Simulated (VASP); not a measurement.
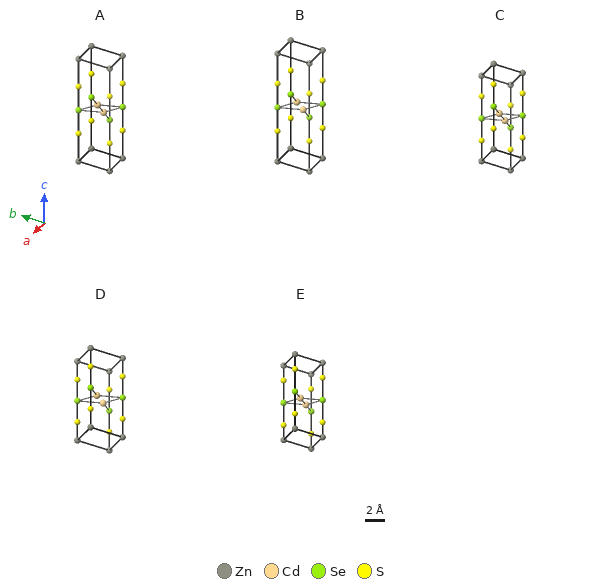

5 geometries from one relaxation of a crystal of ZnCd2SeS2 (a generated structure, set up in P6/mmm), in shuffled order. The picture is a ball-and-stick view of the cell of the calculation, seen from a free direction.

The run lets cell and atoms move.

Level of theory: Kohn-Sham DFT of a periodic cell, PBE, VASP PAW PBE potentials, recommended in VASP. (plane-wave cutoff 520 eV; k-point mesh 4 × 4 × 2; occupations gaussian; smearing width 0.15 eV; no spin polarisation)

**Order the frames from highest to lowest energy.**

E, B, A, C, D. They are steps 0, 1, 3, 6, 20, at +1131 meV per atom, +548 meV per atom, +462 meV per atom, +170 meV per atom relative to the last. The energy falls by 1131 meV per atom in 20 geometry steps. Largest force component: 14 eV/Å at the start, 0.034 eV/Å at the end. The pressure goes from 34.37 to 0.01 GPa. The largest moves relative to the cell, 0.30 Å, are those of S atoms. Cd and Zn and Se stay in place. The drawn cell changes as follows: a = b 4.438 → 5.144 Å (+15.9 %), c 8.612 → 9.163 Å (+6.4 %); the volume changes by +42.9 %. Near-neighbour distances that change, for instance: S–Zn 1.721 → 2.132 Å, Cd–Cd 2.562 → 2.970 Å, Cd–Se 2.562 → 2.970 Å, S–Se 2.585 → 2.450 Å. The space group stays P6/mmm (No. 191). The volume changes by over a tenth within one run on a fixed set of plane waves, so the end point should be relaxed again from the new cell. It ran on 1 thread of Intel(R) Xeon(R) Platinum 8559C (Emerald Rapids), on a shared host.

Limits of the set-up: without a dispersion correction the spacing of layers or molecules that only dispersion holds together is unreliable.

The PBE cell relaxation behind this (6 atoms in its input) took 3.6 min of wall time on one MPI rank of Intel Xeon Platinum 8559C (Emerald Rapids). Launch command: `mpirun -np 1 vasp_std > vasp.out`. The machine was shared with other jobs, which can slow a run.
